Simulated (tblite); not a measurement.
C₄H₉BO₂S: saddle-point search

The run: saddle-point search of C₄H₉BO₂S. Method and program: GFN2-xTB saddle search (eigenvector following) and harmonic vibrations, gas phase (tblite 0.8.0).

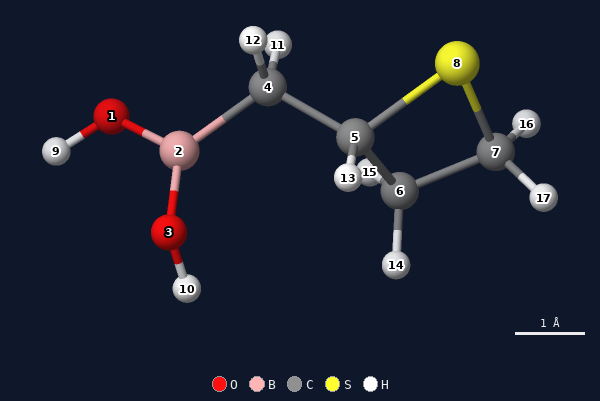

Fig. 1: The input geometry (ball-and-stick view, seen at a tilt; atoms are numbered from 1 in the order of the input). Bond lengths as drawn: B–C 1.61 Å, B–O 1.34 to 1.38 Å, C–C 1.51 to 1.53 Å, C–H 1.09 Å, C–S 1.83 to 1.85 Å and H–O 0.95 to 0.96 Å.

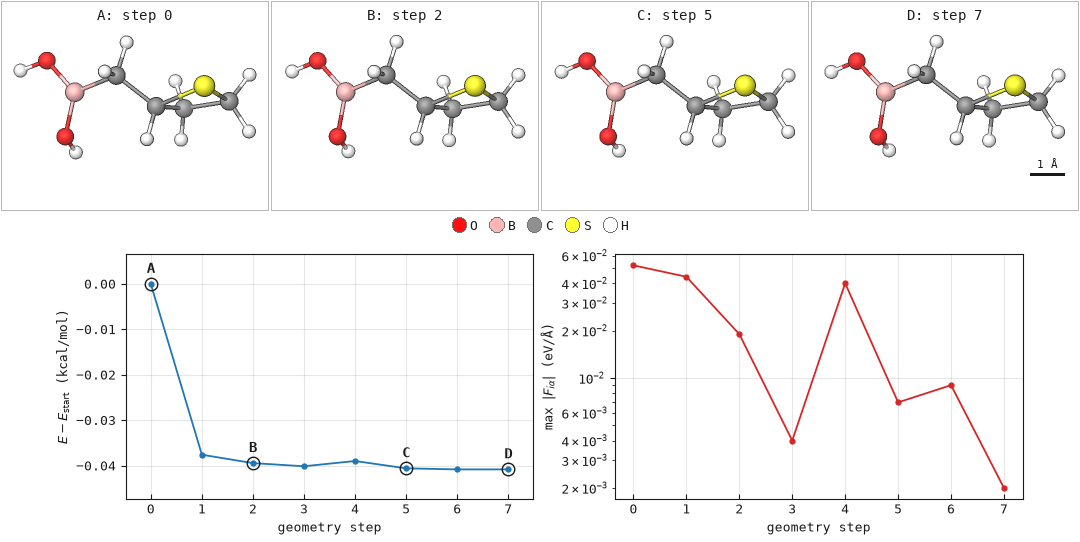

Fig. 2: Frames of the saddle-point search (ball-and-stick view, seen at a tilt) above the curves, on which the letters mark them (steps are counted from 0).

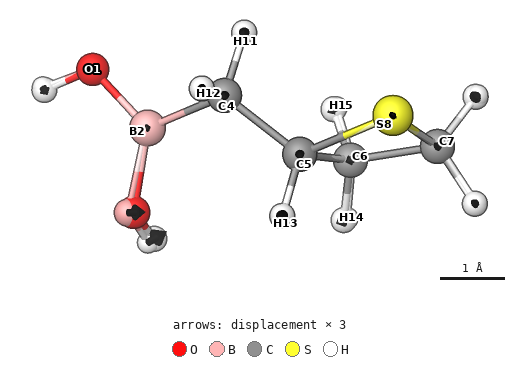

Fig. 3: Start (faint) and end (solid) with the displacements as black arrows, magnified 3 times (ball-and-stick view, seen at a tilt). The two geometries are laid on each other by the best rigid fit. The largest move after the best rigid fit is that of H10, 0.14 Å. Largest moves by element: H 0.14 Å, O 0.11 Å, C 0.05 Å, S 0.03 Å, B 0.03 Å. After 7 geometry steps the energy has fallen by 0.04 kcal/mol. Largest force component: 0.052 eV/Å at the start, 0.002 eV/Å at the end. (Atoms are counted from 1 in the order of the input.)

The input and output of the run follow.

### Input file
```
{"job": {"xc": "GFN2-xTB", "basis": "xTB", "kind": "saddle"}, "charge": 0, "multiplicity": 1}
O      2.782798    -1.342787     0.464609
B      1.996638    -0.315228     0.101533
O      2.363057     0.523576    -0.927950
C      0.705922    -0.042438     1.018637
C     -0.433254     0.679823     0.331452
C     -1.245058    -0.125434    -0.690920
C     -2.626383     0.213336    -0.133359
S     -1.930407     0.953127     1.389490
H      3.600571    -1.455141    -0.023983
H      2.083469     0.360213    -1.820595
H      0.343163    -0.980034     1.441849
H      1.032392     0.564455     1.866731
H     -0.104952     1.646003    -0.054815
H     -1.096035     0.178550    -1.727570
H     -1.027999    -1.190037    -0.605743
H     -3.276298    -0.632847     0.075476
H     -3.167624     0.964864    -0.704841
```

The first line tells a small driver script what to run in tblite; the rest is the geometry in Å.

Run as:
```bash
OMP_NUM_THREADS=1 python <driver script> task.json out
```

### Log
```
step      E/eV     max force
  0    -702.64436   0.0606
  1    -702.64599   0.0468
  2    -702.64607   0.0203
  3    -702.64610   0.0041
  4    -702.64605   0.0555
  5    -702.64612   0.0103
  6    -702.64613   0.0119
  7    -702.64613   0.0030
lowest wavenumbers (cm-1): -619.3 16.5 54.5 67.8 106.4 238.9
```

### Trajectory as extended XYZ (Å, eV, eV/Å), 8 frames, from step=0 to step=7
```
17
Properties=species:S:1:pos:R:3:forces:R:3 step=0 energy=-702.64436
O     2.7828   -1.3428    0.4646    0.0020   0.0180   0.0060
B     1.9966   -0.3152    0.1015   -0.0100   0.0070  -0.0110
O     2.3631    0.5236   -0.9279    0.0310  -0.0520  -0.0020
C     0.7059   -0.0424    1.0186   -0.0020  -0.0060   0.0000
C    -0.4333    0.6798    0.3315   -0.0060   0.0030   0.0090
C    -1.2451   -0.1254   -0.6909    0.0050  -0.0080  -0.0020
C    -2.6264    0.2133   -0.1334    0.0000  -0.0020  -0.0070
S    -1.9304    0.9531    1.3895    0.0140   0.0070  -0.0030
H     3.6006   -1.4551   -0.0240   -0.0170   0.0140  -0.0130
H     2.0835    0.3602   -1.8206   -0.0400   0.0250   0.0200
H     0.3432   -0.9800    1.4418   -0.0050  -0.0060  -0.0010
H     1.0324    0.5645    1.8667    0.0050   0.0130   0.0080
H    -0.1050    1.6460   -0.0548    0.0160  -0.0030   0.0060
H    -1.0960    0.1786   -1.7276    0.0090   0.0070  -0.0020
H    -1.0280   -1.1900   -0.6057    0.0030  -0.0150  -0.0020
H    -3.2763   -0.6328    0.0755   -0.0010  -0.0030  -0.0010
H    -3.1676    0.9649   -0.7048   -0.0030   0.0020  -0.0050
17
Properties=species:S:1:pos:R:3:forces:R:3 step=1 energy=-702.64599
O     2.7744   -1.3378    0.4544    0.0310   0.0080  -0.0290
B     1.9728   -0.3174    0.1062    0.0060   0.0120  -0.0180
O     2.2936    0.5028   -0.9544   -0.0170  -0.0370  -0.0080
C     0.7079   -0.0293    1.0543    0.0070   0.0010  -0.0070
C    -0.4288    0.6906    0.3605   -0.0120  -0.0030  -0.0050
C    -1.2094   -0.1124   -0.6885   -0.0030   0.0070   0.0060
C    -2.6063    0.2035   -0.1554    0.0090  -0.0030   0.0010
S    -1.9496    0.9379    1.3888    0.0060  -0.0050  -0.0170
H     3.5689   -1.4563   -0.0715   -0.0400   0.0080   0.0230
H     2.0051    0.3003   -1.8370    0.0060   0.0100   0.0440
H     0.3433   -0.9614    1.4882    0.0020   0.0010  -0.0030
H     1.0454    0.5851    1.8926    0.0000  -0.0010  -0.0020
H    -0.0993    1.6629   -0.0093   -0.0020  -0.0050   0.0020
H    -1.0413    0.2080   -1.7177   -0.0020   0.0000   0.0110
H    -0.9812   -1.1759   -0.6129    0.0000   0.0020   0.0010
H    -3.2492   -0.6534    0.0327    0.0070   0.0060  -0.0010
H    -3.1463    0.9530   -0.7309    0.0010   0.0000   0.0000
17
Properties=species:S:1:pos:R:3:forces:R:3 step=2 energy=-702.64607
O     2.7607   -1.3496    0.4436    0.0030  -0.0030   0.0030
B     1.9689   -0.3180    0.1066    0.0010  -0.0050   0.0090
O     2.2949    0.5075   -0.9457    0.0060   0.0130   0.0080
C     0.7081   -0.0239    1.0577    0.0030  -0.0020   0.0030
C    -0.4282    0.6937    0.3607   -0.0010  -0.0020   0.0000
C    -1.2050   -0.1130   -0.6876   -0.0020   0.0000   0.0010
C    -2.6033    0.1983   -0.1563    0.0020   0.0000  -0.0010
S    -1.9509    0.9424    1.3845    0.0000  -0.0010  -0.0010
H     3.5524   -1.4710   -0.0842   -0.0070   0.0020   0.0010
H     2.0088    0.3144   -1.8297   -0.0050  -0.0050  -0.0190
H     0.3428   -0.9536    1.4963    0.0010   0.0020  -0.0010
H     1.0477    0.5945    1.8922   -0.0010  -0.0020  -0.0020
H    -0.0983    1.6651   -0.0108    0.0000   0.0010   0.0000
H    -1.0375    0.2076   -1.7165    0.0000   0.0010  -0.0010
H    -0.9725   -1.1755   -0.6112   -0.0010   0.0010   0.0000
H    -3.2412   -0.6611    0.0357    0.0000   0.0000   0.0000
H    -3.1475    0.9422   -0.7352    0.0010  -0.0010   0.0000
17
Properties=species:S:1:pos:R:3:forces:R:3 step=3 energy=-702.64610
O     2.7671   -1.3428    0.4488    0.0040   0.0000  -0.0010
B     1.9692   -0.3177    0.1068    0.0000   0.0020  -0.0020
O     2.2888    0.5033   -0.9518   -0.0020  -0.0020  -0.0010
C     0.7082   -0.0259    1.0580    0.0000   0.0000  -0.0010
C    -0.4281    0.6929    0.3622   -0.0010   0.0000   0.0000
C    -1.2048   -0.1115   -0.6879    0.0000   0.0010   0.0000
C    -2.6031    0.2002   -0.1571    0.0010   0.0000   0.0000
S    -1.9510    0.9393    1.3862    0.0000   0.0000  -0.0010
H     3.5581   -1.4631   -0.0803   -0.0030   0.0000   0.0010
H     2.0011    0.3024   -1.8341    0.0010   0.0000   0.0040
H     0.3430   -0.9566    1.4943    0.0000   0.0000   0.0000
H     1.0472    0.5903    1.8941    0.0000   0.0000   0.0000
H    -0.0983    1.6651   -0.0073    0.0000   0.0000   0.0000
H    -1.0362    0.2105   -1.7163    0.0000   0.0000   0.0010
H    -0.9734   -1.1743   -0.6128    0.0000   0.0000   0.0000
H    -3.2424   -0.6587    0.0319    0.0000   0.0000   0.0000
H    -3.1455    0.9465   -0.7346    0.0000   0.0000   0.0000
17
Properties=species:S:1:pos:R:3:forces:R:3 step=4 energy=-702.64605
O     2.8029   -1.3092    0.4715   -0.0350   0.0400  -0.0160
B     1.9717   -0.3176    0.1054    0.0290  -0.0170  -0.0020
O     2.2606    0.4838   -0.9776   -0.0100  -0.0220   0.0010
C     0.7080   -0.0377    1.0568    0.0040  -0.0010   0.0020
C    -0.4291    0.6864    0.3683    0.0000   0.0000  -0.0010
C    -1.2076   -0.1073   -0.6885    0.0010   0.0000   0.0000
C    -2.6050    0.2128   -0.1607   -0.0040   0.0020   0.0020
S    -1.9515    0.9248    1.3950   -0.0030  -0.0020  -0.0050
H     3.5939   -1.4200   -0.0592    0.0030  -0.0010  -0.0040
H     1.9757    0.2497   -1.8530    0.0080   0.0020   0.0240
H     0.3444   -0.9740    1.4830    0.0010   0.0030  -0.0020
H     1.0447    0.5693    1.9009   -0.0010  -0.0030  -0.0030
H    -0.0999    1.6617    0.0066    0.0000  -0.0010   0.0000
H    -1.0327    0.2172   -1.7150    0.0010   0.0000   0.0000
H    -0.9852   -1.1722   -0.6160    0.0000   0.0000  -0.0010
H    -3.2555   -0.6410    0.0137    0.0030   0.0040   0.0000
H    -3.1353    0.9733   -0.7311    0.0030  -0.0050   0.0040
17
Properties=species:S:1:pos:R:3:forces:R:3 step=5 energy=-702.64612
O     2.7792   -1.3305    0.4575    0.0070  -0.0070   0.0030
B     1.9696   -0.3179    0.1066   -0.0050   0.0040   0.0000
O     2.2775    0.4942   -0.9621    0.0010   0.0050   0.0000
C     0.7081   -0.0293    1.0582   -0.0010   0.0000  -0.0010
C    -0.4282    0.6917    0.3649    0.0000   0.0000   0.0000
C    -1.2046   -0.1084   -0.6887    0.0000   0.0000   0.0000
C    -2.6031    0.2036   -0.1585    0.0010  -0.0010   0.0000
S    -1.9516    0.9338    1.3892    0.0010   0.0000   0.0010
H     3.5693   -1.4485   -0.0732    0.0000  -0.0010   0.0010
H     1.9896    0.2802   -1.8410   -0.0010  -0.0010  -0.0030
H     0.3431   -0.9619    1.4908    0.0000  -0.0010   0.0000
H     1.0465    0.5834    1.8971    0.0000   0.0000   0.0010
H    -0.0987    1.6654   -0.0008    0.0000   0.0000   0.0000
H    -1.0342    0.2166   -1.7158    0.0000   0.0000   0.0000
H    -0.9750   -1.1718   -0.6165    0.0000   0.0010   0.0000
H    -3.2446   -0.6548    0.0253    0.0000  -0.0010   0.0000
H    -3.1428    0.9540   -0.7330   -0.0010   0.0010  -0.0010
17
Properties=species:S:1:pos:R:3:forces:R:3 step=6 energy=-702.64613
O     2.7964   -1.3133    0.4705   -0.0060   0.0090  -0.0050
B     1.9699   -0.3185    0.1064    0.0060  -0.0030  -0.0020
O     2.2613    0.4811   -0.9767   -0.0030  -0.0080  -0.0020
C     0.7076   -0.0344    1.0582    0.0010   0.0000   0.0000
C    -0.4282    0.6907    0.3683    0.0000   0.0000   0.0000
C    -1.2044   -0.1029   -0.6904    0.0000   0.0000   0.0000
C    -2.6030    0.2079   -0.1598    0.0000   0.0000   0.0000
S    -1.9520    0.9275    1.3932    0.0000   0.0000  -0.0010
H     3.5860   -1.4282   -0.0617    0.0000   0.0000   0.0000
H     1.9729    0.2479   -1.8510    0.0030   0.0020   0.0090
H     0.3421   -0.9694    1.4853    0.0000   0.0000   0.0000
H     1.0452    0.5729    1.9014    0.0000   0.0000  -0.0010
H    -0.0982    1.6661    0.0080    0.0000   0.0000   0.0000
H    -1.0326    0.2274   -1.7156    0.0000   0.0000   0.0010
H    -0.9762   -1.1670   -0.6235    0.0000   0.0010   0.0000
H    -3.2461   -0.6506    0.0178    0.0000   0.0010   0.0000
H    -3.1408    0.9628   -0.7304    0.0000   0.0000   0.0000
17
Properties=species:S:1:pos:R:3:forces:R:3 step=7 energy=-702.64613
O     2.7880   -1.3217    0.4642    0.0020  -0.0020   0.0010
B     1.9697   -0.3182    0.1065   -0.0020   0.0010   0.0000
O     2.2690    0.4874   -0.9696    0.0010   0.0020   0.0000
C     0.7078   -0.0319    1.0582    0.0000   0.0000   0.0000
C    -0.4282    0.6913    0.3667    0.0000   0.0000   0.0000
C    -1.2044   -0.1054   -0.6896    0.0000   0.0000   0.0000
C    -2.6029    0.2057   -0.1592    0.0000   0.0000   0.0000
S    -1.9518    0.9306    1.3912    0.0000   0.0000   0.0000
H     3.5778   -1.4382   -0.0674    0.0000   0.0000   0.0000
H     1.9808    0.2634   -1.8460   -0.0010   0.0000  -0.0020
H     0.3426   -0.9657    1.4881    0.0000   0.0000   0.0000
H     1.0458    0.5781    1.8993    0.0000   0.0000   0.0000
H    -0.0984    1.6659    0.0038    0.0000   0.0000   0.0000
H    -1.0333    0.2224   -1.7157    0.0000   0.0000   0.0000
H    -0.9754   -1.1692   -0.6202    0.0000   0.0000   0.0000
H    -3.2452   -0.6528    0.0215    0.0000   0.0000   0.0000
H    -3.1418    0.9583   -0.7317    0.0000   0.0000   0.0000
```

### Results in brief

```tsv
quantity	value
outcome	converged
total energy	−702.6461 eV
point group	C1
hardware	1 CPU thread, shared host
wall time	5 s
peak memory	0.2 GiB
```

Hardware used: one thread of AMD EPYC 7R43. The machine was shared with other jobs.
